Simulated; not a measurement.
# States of Ba on Ru(0001)

Ba on a (0001) slab of Ru, 4 metal layers, one Ba atom per 2 × 2 cell, in a hollow between three metal atoms. A PBE calculation by the program (a plane-wave cutoff of 420 eV and 12 × 12 × 1 k-points). Curves are smoothed (Gaussian, σ = 0.15 eV).

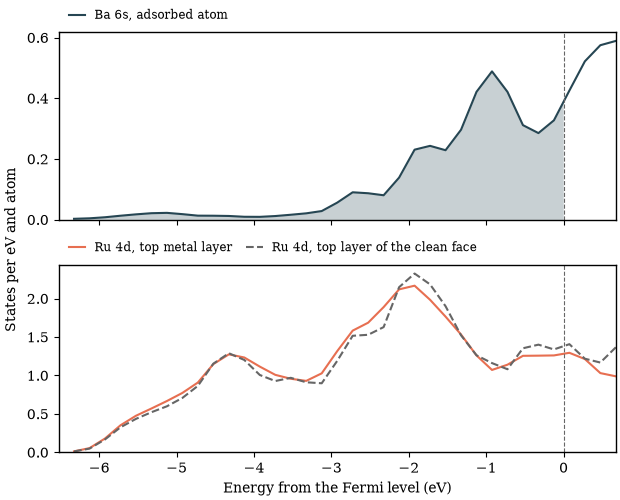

The filled Ba 6s states hold 0.8 electrons and peak at −0.9 eV. Counted from −6.3 eV up, the filled Ru 4d states of the top metal layer are centred at −2.6 eV, much as without Ba.

Measured cost of the runs behind these results (PBE, cutoff 420 eV), all on 1 × NVIDIA GB200 with 8 threads of Arm Neoverse V2, shared host:

| run | formula | atoms | k-mesh | wall time |
| --- | --- | --- | --- | --- |
| relaxation of atoms and DOS | Ru | 4 | 18×18×1 | 4 s |
| SCF, states at listed k-points and DOS | BaRu16 | 17 | 12×12×1 | 9.8 s |
